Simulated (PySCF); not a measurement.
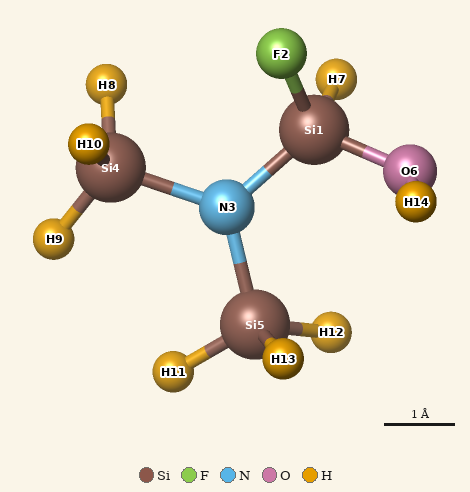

Fig. 1: The input geometry (ball-and-stick view, seen at a tilt; atoms are numbered from 1 in the order of the input). Bond lengths as drawn: F–Si 1.64 Å, H–O 0.95 Å, H–Si 1.42 to 1.48 Å, N–Si 1.70 to 1.78 Å and O–Si 1.60 Å.

Si$_{3}$NH$_{8}$OF: geometry relaxation

System: Si$_{3}$NH$_{8}$OF, SMILES O[SiH](F)N([SiH3])[SiH3].
Method: PBE0-D3(BJ)/def2-SVP geometry optimisation, gas phase (PySCF 2.14.0).

Log:
```
step   0  E = -1102.21564220  max force = 0.034746
step   1  E = -1102.22406081  max force = 0.008060
step   2  E = -1102.22459145  max force = 0.001437
step   3  E = -1102.22470287  max force = 0.000801
step   4  E = -1102.22476294  max force = 0.001332
step   5  E = -1102.22480839  max force = 0.000947
step   6  E = -1102.22482488  max force = 0.000364
step   7  E = -1102.22483522  max force = 0.000457
step   8  E = -1102.22483970  max force = 0.000584
step   9  E = -1102.22484277  max force = 0.000351
optimisation converged
```

Trajectory as extended XYZ (Å, eV, eV/Å), 10 frames, from step=0 to step=9:
```
14
Properties=species:S:1:pos:R:3:forces:R:3 step=0 energy=-29992.81532
Si   -1.3497   -0.0248    0.6745   -0.6198   1.7867  -0.1236
F    -2.1449    1.3107    0.1389    0.3378  -0.1145   0.2321
N     0.2274    0.0996    0.0650    0.9309   0.1196  -0.0954
Si    1.0354    1.6825    0.0485   -1.6639  -0.6832   0.0744
Si    1.0049   -1.3587   -0.5300   -0.6858   0.5447   0.1738
O    -2.1784   -1.2876    0.1443   -0.4371  -1.4427   0.1710
H    -1.4906   -0.0483    2.1074    0.0678   0.0141   0.7867
H     0.7284    2.3323    1.3271   -0.0102   0.3501   0.4182
H     2.4334    1.4575   -0.0979    1.3915  -0.1279  -0.1763
H     0.4649    2.4623   -1.0531    0.0442   0.4476  -0.3836
H     2.4323   -1.0902   -0.5887    0.7440   0.0111  -0.1526
H     0.7178   -2.4405    0.4170   -0.0199  -0.5181   0.1868
H     0.4475   -1.6646   -1.8624    0.0386  -0.2989  -0.3592
H    -2.3350   -1.4448   -0.7763   -0.1181  -0.0885  -0.7520
14
Properties=species:S:1:pos:R:3:forces:R:3 step=1 energy=-29993.04440
Si   -1.3757   -0.0072    0.7668    0.0788  -0.4145   0.2137
F    -2.1034    1.3689    0.3337   -0.1550   0.2196  -0.1607
N     0.2148    0.0541    0.1043    0.1633   0.1385  -0.1876
Si    0.9910    1.6340   -0.0037   -0.0273   0.1424   0.0347
Si    0.9596   -1.4152   -0.5164    0.0032  -0.1160  -0.0439
O    -2.1560   -1.3440    0.2049   -0.1169   0.0373  -0.0104
H    -1.4251   -0.0631    2.2389   -0.0332  -0.0456   0.0115
H     0.7116    2.3955    1.2525   -0.0206  -0.0250  -0.0315
H     2.4518    1.4248   -0.1428    0.1801  -0.0469   0.0067
H     0.5347    2.4618   -1.1633   -0.0523  -0.1065   0.0198
H     2.4281   -1.1819   -0.6431   -0.0206   0.0198   0.0244
H     0.7020   -2.5635    0.4038    0.0197   0.0649   0.0096
H     0.4470   -1.8085   -1.8724   -0.0387   0.0897   0.0803
H    -2.3008   -1.4507   -0.7408    0.0196   0.0423   0.0334
14
Properties=species:S:1:pos:R:3:forces:R:3 step=2 energy=-29993.05884
Si   -1.3784   -0.0281    0.7750    0.0710  -0.0410   0.0344
F    -2.1185    1.3497    0.3414   -0.0421   0.0554  -0.0431
N     0.2178    0.0656    0.1133    0.0279   0.0558  -0.0072
Si    1.0116    1.6358   -0.0076   -0.0419   0.0353   0.0303
Si    0.9593   -1.4020   -0.5066   -0.0018  -0.0739  -0.0395
O    -2.1655   -1.3492    0.1877   -0.0308  -0.0017   0.0217
H    -1.4453   -0.1095    2.2460    0.0014  -0.0311  -0.0092
H     0.7231    2.4181    1.2313   -0.0001   0.0045  -0.0094
H     2.4804    1.4115   -0.1360    0.0054  -0.0086   0.0200
H     0.5477    2.4247   -1.1869   -0.0073  -0.0203  -0.0122
H     2.4238   -1.1609   -0.6520    0.0001  -0.0042   0.0055
H     0.7162   -2.5401    0.4259    0.0198  -0.0010   0.0151
H     0.4134   -1.7809   -1.8485   -0.0127   0.0056   0.0062
H    -2.3062   -1.4298   -0.7605    0.0112   0.0251  -0.0127
14
Properties=species:S:1:pos:R:3:forces:R:3 step=3 energy=-29993.06187
Si   -1.3700   -0.0307    0.7775    0.0243   0.0290  -0.0285
F    -2.1014    1.3574    0.3497    0.0149  -0.0085   0.0105
N     0.2269    0.0598    0.1151   -0.0085   0.0037   0.0412
Si    1.0048    1.6374   -0.0055    0.0024  -0.0081  -0.0172
Si    0.9669   -1.4115   -0.5042   -0.0294   0.0094  -0.0078
O    -2.1748   -1.3331    0.1739   -0.0165  -0.0305   0.0129
H    -1.4405   -0.1330    2.2467    0.0047  -0.0097  -0.0041
H     0.6921    2.4288    1.2208    0.0001   0.0034  -0.0006
H     2.4791    1.4259   -0.1126   -0.0238   0.0077   0.0163
H     0.5396    2.4004   -1.2006    0.0147   0.0096  -0.0120
H     2.4283   -1.1665   -0.6695    0.0040   0.0012  -0.0012
H     0.7437   -2.5424    0.4417    0.0079  -0.0060   0.0101
H     0.3986   -1.7956   -1.8342   -0.0021  -0.0126  -0.0035
H    -2.3139   -1.3916   -0.7762    0.0074   0.0115  -0.0159
14
Properties=species:S:1:pos:R:3:forces:R:3 step=4 energy=-29993.06350
Si   -1.3667   -0.0364    0.7789   -0.0123   0.0685  -0.0262
F    -2.0931    1.3607    0.3683    0.0270  -0.0312   0.0265
N     0.2296    0.0595    0.1181   -0.0067  -0.0114   0.0282
Si    1.0026    1.6394   -0.0077    0.0028  -0.0233  -0.0129
Si    0.9668   -1.4147   -0.4992   -0.0160   0.0223   0.0026
O    -2.1792   -1.3254    0.1560   -0.0031  -0.0249  -0.0032
H    -1.4372   -0.1633    2.2460    0.0006  -0.0021   0.0014
H     0.6683    2.4437    1.2041   -0.0044   0.0016  -0.0006
H     2.4788    1.4323   -0.0852   -0.0144   0.0083   0.0058
H     0.5546    2.3857   -1.2203    0.0163   0.0078  -0.0065
H     2.4250   -1.1645   -0.6855    0.0018   0.0021  -0.0065
H     0.7647   -2.5374    0.4619   -0.0001  -0.0032   0.0017
H     0.3802   -1.8127   -1.8171    0.0045  -0.0130  -0.0012
H    -2.3151   -1.3618   -0.7960    0.0041  -0.0016  -0.0092
14
Properties=species:S:1:pos:R:3:forces:R:3 step=5 energy=-29993.06474
Si   -1.3658   -0.0408    0.7802   -0.0325   0.0487  -0.0022
F    -2.0848    1.3672    0.3962    0.0186  -0.0271   0.0214
N     0.2305    0.0596    0.1226   -0.0050  -0.0177   0.0002
Si    1.0012    1.6397   -0.0106    0.0079  -0.0160   0.0025
Si    0.9649   -1.4173   -0.4922    0.0056   0.0167   0.0067
O    -2.1828   -1.3153    0.1316    0.0046   0.0028  -0.0139
H    -1.4375   -0.1990    2.2443   -0.0037   0.0029   0.0009
H     0.6367    2.4614    1.1803   -0.0068   0.0004  -0.0024
H     2.4788    1.4375   -0.0469    0.0027   0.0039  -0.0026
H     0.5836    2.3665   -1.2461    0.0086   0.0008  -0.0030
H     2.4184   -1.1598   -0.7055   -0.0016   0.0032  -0.0064
H     0.7882   -2.5301    0.4859   -0.0061  -0.0003  -0.0032
H     0.3596   -1.8358   -1.7951    0.0050  -0.0049  -0.0002
H    -2.3117   -1.3287   -0.8223    0.0026  -0.0134   0.0021
14
Properties=species:S:1:pos:R:3:forces:R:3 step=6 energy=-29993.06519
Si   -1.3681   -0.0406    0.7809   -0.0187   0.0106   0.0059
F    -2.0828    1.3721    0.4102    0.0053  -0.0090   0.0081
N     0.2291    0.0599    0.1254   -0.0064  -0.0118  -0.0075
Si    1.0031    1.6378   -0.0110    0.0071  -0.0047   0.0063
Si    0.9628   -1.4175   -0.4889    0.0102   0.0068   0.0030
O    -2.1846   -1.3098    0.1200    0.0026   0.0183  -0.0095
H    -1.4425   -0.2123    2.2433   -0.0033   0.0029   0.0001
H     0.6226    2.4698    1.1675   -0.0050  -0.0001  -0.0026
H     2.4811    1.4360   -0.0258    0.0064   0.0002  -0.0014
H     0.6049    2.3548   -1.2588    0.0032  -0.0025  -0.0013
H     2.4139   -1.1558   -0.7133   -0.0020   0.0016  -0.0026
H     0.7952   -2.5274    0.4943   -0.0051   0.0007  -0.0032
H     0.3518   -1.8441   -1.7865    0.0022   0.0003  -0.0001
H    -2.3071   -1.3180   -0.8348    0.0035  -0.0132   0.0047
14
Properties=species:S:1:pos:R:3:forces:R:3 step=7 energy=-29993.06547
Si   -1.3719   -0.0378    0.7810    0.0030  -0.0235   0.0062
F    -2.0814    1.3786    0.4188   -0.0065   0.0091  -0.0052
N     0.2270    0.0597    0.1281   -0.0066  -0.0034  -0.0054
Si    1.0074    1.6342   -0.0095    0.0042   0.0061   0.0035
Si    0.9600   -1.4174   -0.4870    0.0064  -0.0012  -0.0030
O    -2.1877   -1.3035    0.1122   -0.0030   0.0223   0.0001
H    -1.4507   -0.2172    2.2423   -0.0007   0.0018  -0.0007
H     0.6119    2.4761    1.1567   -0.0015  -0.0004  -0.0011
H     2.4853    1.4306   -0.0043    0.0042  -0.0024   0.0026
H     0.6287    2.3425   -1.2686    0.0000  -0.0033   0.0001
H     2.4096   -1.1529   -0.7174   -0.0008  -0.0010   0.0021
H     0.7958   -2.5273    0.4967   -0.0019   0.0004  -0.0012
H     0.3470   -1.8465   -1.7830   -0.0012   0.0031  -0.0003
H    -2.3014   -1.3141   -0.8437    0.0044  -0.0075   0.0024
14
Properties=species:S:1:pos:R:3:forces:R:3 step=8 energy=-29993.06559
Si   -1.3748   -0.0341    0.7803    0.0140  -0.0301   0.0024
F    -2.0796    1.3846    0.4195   -0.0099   0.0137  -0.0098
N     0.2255    0.0591    0.1297   -0.0037   0.0017  -0.0005
Si    1.0122    1.6307   -0.0068    0.0011   0.0077   0.0000
Si    0.9571   -1.4179   -0.4870    0.0001  -0.0024  -0.0060
O    -2.1917   -1.2974    0.1090   -0.0065   0.0149   0.0053
H    -1.4577   -0.2148    2.2412    0.0011   0.0015  -0.0009
H     0.6056    2.4792    1.1507    0.0009  -0.0006   0.0004
H     2.4896    1.4242    0.0142    0.0009  -0.0026   0.0048
H     0.6485    2.3333   -1.2736   -0.0003  -0.0023   0.0007
H     2.4066   -1.1536   -0.7180    0.0003  -0.0026   0.0041
H     0.7914   -2.5293    0.4946    0.0002  -0.0004   0.0003
H     0.3438   -1.8445   -1.7837   -0.0022   0.0026  -0.0003
H    -2.2970   -1.3144   -0.8476    0.0042  -0.0013  -0.0007
14
Properties=species:S:1:pos:R:3:forces:R:3 step=9 energy=-29993.06568
Si   -1.3784   -0.0278    0.7779    0.0176  -0.0180  -0.0017
F    -2.0765    1.3935    0.4137   -0.0082   0.0098  -0.0099
N     0.2240    0.0581    0.1312    0.0020   0.0054   0.0042
Si    1.0198    1.6257   -0.0015   -0.0021   0.0041  -0.0023
Si    0.9520   -1.4195   -0.4882   -0.0073  -0.0017  -0.0065
O    -2.1984   -1.2886    0.1067   -0.0081  -0.0014   0.0072
H    -1.4667   -0.2058    2.2388    0.0021   0.0019  -0.0006
H     0.5995    2.4815    1.1455    0.0025  -0.0006   0.0020
H     2.4962    1.4137    0.0415   -0.0020  -0.0016   0.0052
H     0.6771    2.3224   -1.2774    0.0007  -0.0004   0.0011
H     2.4026   -1.1588   -0.7166    0.0012  -0.0032   0.0045
H     0.7807   -2.5338    0.4890    0.0016  -0.0010   0.0014
H     0.3390   -1.8393   -1.7873   -0.0020   0.0008   0.0001
H    -2.2915   -1.3163   -0.8508    0.0021   0.0060  -0.0046
```

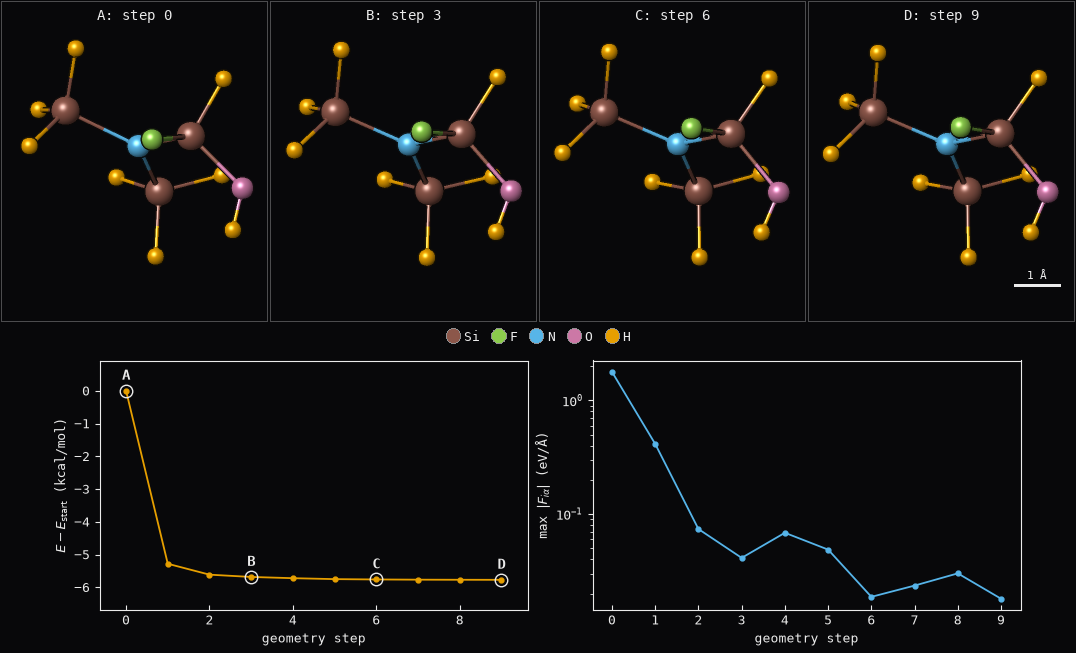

Fig. 2: Frames of the relaxation (ball-and-stick view, seen at a tilt) above the curves, on which the letters mark them (steps are counted from 0).

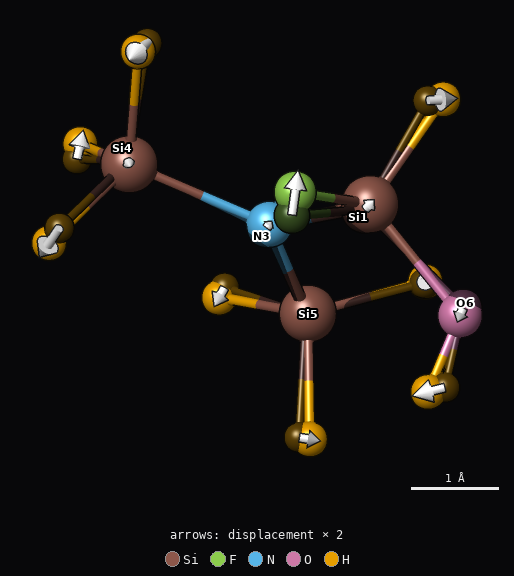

Fig. 3: Start (faint) and end (solid) with the displacements as white arrows, magnified 2 times (ball-and-stick view, seen at a tilt). The two geometries are laid on each other by the best rigid fit. The energy falls by 5.77 kcal/mol in 9 geometry steps. Largest force component: 1.8 eV/Å at the start, 0.018 eV/Å at the end. The largest move after the best rigid fit is that of H8, 0.30 Å. By element the largest moves are H 0.30 Å, F 0.27 Å, O 0.10 Å, Si 0.08 Å, N 0.06 Å. Distances before and after: Si4–H9 1.424 → 1.492 Å, Si1–O6 1.601 → 1.647 Å, Si5–H11 1.454 → 1.491 Å, Si1–N3 1.695 → 1.730 Å. Among the angles that change: F2–Si1–O6 106.4° → 111.4°, N3–Si1–O6 114.9° → 110.3°, H9–Si4–H10 112.9° → 108.5°. (Atoms are counted from 1 in the order of the input.)

The run was set up as follows.

The input:
```
{"job": {"xc": "PBE0", "basis": "def2-SVP", "d3": "d3bj", "grid": 2, "kind": "geom", "shake": 0.01}, "charge": 0, "multiplicity": 1}
Si    -1.349679    -0.024772     0.674507
F     -2.144864     1.310655     0.138888
N      0.227435     0.099608     0.065007
Si     1.035363     1.682538     0.048508
Si     1.004880    -1.358656    -0.530035
O     -2.178408    -1.287633     0.144320
H     -1.490570    -0.048323     2.107431
H      0.728441     2.332246     1.327135
H      2.433389     1.457494    -0.097904
H      0.464878     2.462288    -1.053113
H      2.432344    -1.090205    -0.588723
H      0.717780    -2.440471     0.417047
H      0.447513    -1.664593    -1.862405
H     -2.334977    -1.444783    -0.776255
```

The first line tells a small driver script what to run in PySCF; the rest is the geometry in Å.

Command:
```bash
OMP_NUM_THREADS=1 python <driver script> task.json out
```

Key numbers:

| quantity | value |
| --- | --- |
| outcome | converged |
| total energy | −1102.224843 hartree |
| dipole moment | 1.36 D |
| point group | C1 |
| hardware | 1 CPU thread, shared host |
| wall time | 3.2 min |
| peak memory | 0.7 GiB |

Hardware used: one thread of Arm Neoverse V1. The machine was shared with other jobs.
